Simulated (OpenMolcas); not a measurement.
**Run report: BBr$_{2}$Cl, excited-state calculation (part 1 of 3)**

The run: excited-state calculation of BBr$_{2}$Cl, SMILES ClB(Br)Br. Method and program: CASPT2/6-31G (OpenMolcas 26.06).

The geometry comes from this level: GFN2-xTB.

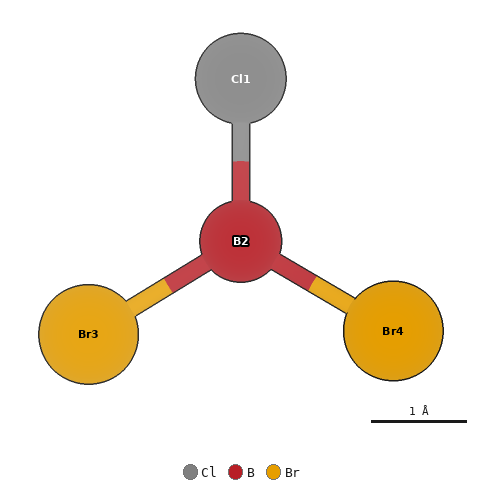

The input geometry (ball-and-stick view, seen on its broad side; atoms are numbered from 1 in the order of the input). Bond lengths as drawn: B–Br 1.88 Å and B–Cl 1.72 Å.

## Results in brief

- outcome: converged
- total energy: −5628.461679 hartree
- CASSCF energy: −5628.349068 hartree
- basis functions: 80
- lowest singlet excitation: 5.08 eV
- hardware: 1 thread of Arm Neoverse V2, 24 GiB of memory available, shared host
- wall time: 9.6 s
- peak memory: 0.12 GiB

## Input
```
* BBr2Cl CASPT2
>>> EXPORT MOLCAS_PRINT=2

&GATEWAY
  Coord
  mol.xyz
  Basis
  6-31G
  Group
  NoSym
  RICD

&SEWARD

&RASSCF
  FileOrb
  $CurrDir/step2.RasOrb
  Spin
  1
  Nactel
  8 0 0
  Inactive
  42
  Ras2
  8
  CIRoot
  3 3 1
  OrbListing
  Nothing
  OrbAppear
  Compact

&CASPT2
  Multistate
  all
  Imaginary
  0.2

&RASSI
  NrOfJobIphs
  1 all
  IphNames
  JOBMIX
  EJob
```

## File mol.xyz
```
4

Cl    -0.200560    -1.646540     0.631150
B     -0.014330    -0.043980     0.026350
Br     1.264040     1.121500     0.759730
Br    -1.049150     0.569030    -1.417240
```

Launch command:
```bash
export MOLCAS_MEM=1860
pymolcas step3.inp > step3.log
```

## The program's output
```
--- Start Module: gateway ---

                                              &GATEWAY

                       available to each process: 1.9 GB of memory, 1 thread

++    Symmetry information:
      ---------------------

                    Character Table for C1

                             E
                    a        1  x, y, xy, Rz, z, xz, Ry, yz, Rx, I
--

++    Basis set information:
      ----------------------

      Basis set label: CL.6-31G.........

      Electronic valence basis set:
      ------------------
      Associated Effective Charge  17.000000 au
      Associated Actual Charge     17.000000 au
      Nuclear Model: Point charge

      Shell  nPrim  nBasis  Cartesian Spherical Contaminant
         s      16       4        X
         p      10       3        X

      Basis set label: B.6-31G.........

      Electronic valence basis set:
      ------------------
      Associated Effective Charge   5.000000 au
      Associated Actual Charge      5.000000 au
      Nuclear Model: Point charge

      Shell  nPrim  nBasis  Cartesian Spherical Contaminant
         s      10       3        X
         p       4       2        X

      Basis set label: BR.6-31G.........

      Electronic valence basis set:
      ------------------
      Associated Effective Charge  35.000000 au
      Associated Actual Charge     35.000000 au
      Nuclear Model: Point charge

      Shell  nPrim  nBasis  Cartesian Spherical Contaminant
         s      22       5        X
         p      16       4        X
         d       4       2        X
--

++    Molecular structure info:
      -------------------------

                    ************************************************
                    **** Cartesian Coordinates / bohr, angstrom ****
                    ************************************************

     Center  Label                x              y              z                     x              y              z
        1      CL1             -0.379003      -3.111510       1.192701             -0.200560      -1.646540       0.631150
        2      B2              -0.027080      -0.083110       0.049794             -0.014330      -0.043980       0.026350
        3      BR3              2.388689       2.119328       1.435682              1.264040       1.121500       0.759730
        4      BR4             -1.982606       1.075311      -2.678195             -1.049150       0.569030      -1.417240

                    ***************************************
                    *    InterNuclear Distances / bohr    *
                    ***************************************

               1 CL1           2 B2            3 BR3           4 BR4
    1 CL1      0.000000
    2 B2       3.255962        0.000000
    3 BR3      5.922907        3.550684        0.000000
    4 BR4      5.923246        3.550768        6.092797        0.000000

                    *******************************************
                    *    InterNuclear Distances / angstrom    *
                    *******************************************

               1 CL1           2 B2            3 BR3           4 BR4
    1 CL1      0.000000
    2 B2       1.722981        0.000000
    3 BR3      3.134267        1.878941        0.000000
    4 BR4      3.134447        1.878985        3.224170        0.000000
--

            Nuclear Potential Energy            526.64352603 au

--- Stop Module: gateway /rc=_RC_ALL_IS_WELL_ ---
--- Module gateway spent 1 second ---

--- Start Module: seward ---

                                              &SEWARD

                       available to each process: 1.9 GB of memory, 1 thread

               SEWARD will generate:
                  Multipole Moment integrals up to order  2
                  Kinetic Energy integrals
                  Nuclear Attraction integrals (point charge)
                  One-Electron Hamiltonian integrals
                  Velocity integrals
                  Orbital angular momentum around (  0.0907   0.6986  -0.2738 )
                  Velocity quadrupole around (  0.0907   0.6986  -0.2738 )
                  RI decomposed two-electron repulsion integrals stored Cholesky style
                   - acCD auxiliary basis
                   - CD Threshold:   1.00E-04

                   Integrals are discarded if absolute value <: 1.00E-14
                   Integral cutoff threshold is set to       <: 1.00E-16

            Nuclear Potential Energy            526.64352603 au

      Basis set specifications :
      Symmetry species         a
      Basis functions           80

--- Stop Module: seward /rc=_RC_ALL_IS_WELL_ ---

--- Start Module: rasscf ---

                                              &RASSCF

                       available to each process: 1.9 GB of memory, 1 thread

      Header of the ONEINT file:
      --------------------------

      OrdInt status: non-squared

      Cartesian coordinates in angstrom:
      -----------------------------------------------------
      No.  Label        X            Y            Z
      -----------------------------------------------------
       1   CL1       -0.20056000  -1.64654000   0.63115000
       2   B2        -0.01433000  -0.04398000   0.02635000
       3   BR3        1.26404000   1.12150000   0.75973000
       4   BR4       -1.04915000   0.56903000  -1.41724000
      -----------------------------------------------------
      Nuclear repulsion energy =  526.64352603

++    Wave function specifications:
      -----------------------------

      Number of closed shell electrons          84
      Number of electrons in active shells       8
      Max number of holes in RAS1 space          0
      Max nr of electrons in RAS3 space          0
      Number of inactive orbitals               42
      Number of active orbitals                  8
      Number of secondary orbitals              30
      Spin quantum number                      0.0
      State symmetry                             1
--

++    Orbital specifications:
      -----------------------

      Symmetry species                           1
                                                 a
      Frozen orbitals                            0
      Inactive orbitals                         42
      Active orbitals                            8
      RAS1 orbitals                              0
      RAS2 orbitals                              8
      RAS3 orbitals                              0
      Secondary orbitals                        30
      Deleted orbitals                           0
      Number of basis functions                 80
--

++    CI expansion specifications:
      ----------------------------

      Number of CSFs                          1764
      Number of spin combinations             2485
      Number of determinants                  4900
      Number of root(s) required                 3
      Root chosen for geometry opt.              3
      CI roots used                              1     2     3
      weights                                0.333 0.333 0.333
      highest root included in the CI            3
      max. size of the explicit Hamiltonian    200
--

++    Optimization specifications:
      ----------------------------

      RASSCF algorithm: LK RI/DF
      Maximum number of macro iterations       200
      Maximum number of SX iterations          100
      Threshold for RASSCF energy            1.000E-08
      Threshold for max MO rotation          1.000E-01
      Threshold for max BLB element          1.000E-04
      Level shift parameter                  5.000E-01
      Make Quasi-Newton update
--

      The MO-coefficients are taken from the file:
      step2.RasOrb
      Title: RASSCF average (pseudo-natural) orbitals

      Total molecular charge    0.00

      ************************************************************************************************************************
      *                                            Wave function control section                                             *
      ************************************************************************************************************************

                                         RASSCF iterations: Energy and convergence statistics
                                         ----------------------------------------------------

          iter iter root      energy       change     param      element    value   shift minimum  type update hh:mm:ss
 Nr of preliminary CI iterations:   4
      Total energies have been shifted. Add                -5000.00 au
        1   1    5    0  -628.21278160    0.00E+00  -3.41E-04   39  47 1 -4.53E-05   0.30   0.00    SX    NO    0:00:00
        2   1    4    0  -628.21278163   -3.19E-08* -1.57E-04   45  53 1 -1.56E-05   0.30   0.00    SX    NO    0:00:00
        3   1    4    0  -628.21278164   -5.87E-09  -7.49E-05   40  46 1  9.48E-06   0.30   0.00    SX    NO    0:00:00
        4   5    5    0  -628.21278354   -1.90E-06*  2.16E-04   37  49 1  3.74E-05   0.30   0.00    SX    NO    0:00:00
        5   1    4    0  -628.21278355   -1.46E-08* -2.13E-04   38  59 1  2.25E-05   0.30   1.51    QN   YES    0:00:00
        6   3    4    0  -628.21278356   -7.91E-09  -5.78E-05   30  69 1 -1.41E-05   0.30   0.99    QN   YES    0:00:00
      Convergence after  6 iterations
        7   1    4    0  -628.21278356   -8.55E-10  -5.78E-05   37  49 1 -4.60E-06   0.30   0.99    QN   YES    0:00:00

      ************************************************************************************************************************
                                                      Wave function printout:
                       occupation of active orbitals, and spin coupling of open shells (u,d: Spin up or down)
      ************************************************************************************************************************

      Note: transformation to natural orbitals
      has been made, which may change the order of the CSFs.

      printout of CI-coefficients larger than  0.05 for root  1
      energy=   -5628.349068
      conf/sym  11111111     Coeff  Weight
             1  22220000   0.97805 0.95659
             8  22u200d0  -0.10358 0.01073
            15  u2220d00   0.07975 0.00636
            63  22020020  -0.05736 0.00329
            82  u2d20ud0   0.07158 0.00512
           110  02220200  -0.05901 0.00348

      printout of CI-coefficients larger than  0.05 for root  2
      energy=   -5628.161951
      conf/sym  11111111     Coeff  Weight
             2  222ud000  -0.97357 0.94784
            31  22udu0d0  -0.06335 0.00401
            44  2u2du00d  -0.05824 0.00339
            49  u22dud00   0.10526 0.01108
           136  2uu2dd00   0.07925 0.00628
           257  u2dudud0  -0.06085 0.00370
           315  022ud200   0.06520 0.00425

      printout of CI-coefficients larger than  0.05 for root  3
      energy=   -5628.127331
      conf/sym  11111111     Coeff  Weight
            10  2u22d000   0.97210 0.94497
            24  2220u00d   0.05985 0.00358
            71  2ud2u0d0   0.06806 0.00463
            99  ud22ud00  -0.08806 0.00775
           118  22uudd00   0.11125 0.01238
           497  uud2dud0   0.05408 0.00292
           535  0u22d200  -0.06353 0.00404

      Natural orbitals and occupation numbers for root  1
      sym 1:   1.978137   1.996783   1.976762   1.995470   0.002564   0.024370   0.020103   0.005811

      Natural orbitals and occupation numbers for root  2
      sym 1:   1.967279   1.981430   1.975252   1.011860   0.999990   0.039928   0.016256   0.008004

      Natural orbitals and occupation numbers for root  3
      sym 1:   1.975048   1.022814   1.963946   1.968623   0.999858   0.042929   0.019026   0.007757

      ************************************************************************************************************************
      *                                                    Final results                                                     *
      ************************************************************************************************************************

++    Final optimization conditions:
      ------------------------------

      Average CI energy                           -5628.21278356
      RASSCF energy for state  3                  -5628.12733132
      Super-CI energy                                -0.00000000
      RASSCF energy change                            0.00000000
      Max change in MO coefficients               2.658E-04
      Max non-diagonal density matrix element    -5.780E-05
      Maximum BLB matrix element                 -4.605E-06
      (orbital pair  37,  49 in symmetry   1)
      Norm of electronic gradient            4.436E-02
--

      Final state energy(ies):
      ------------------------

::    RASSCF root number  1 Total energy:  -5628.34906789
::    RASSCF root number  2 Total energy:  -5628.16195148
::    RASSCF root number  3 Total energy:  -5628.12733132
      Von Neumann Entropy (Root   1) =  0.21892

      Mulliken population analysis for root number:  1
      -----------------------------------------------
```
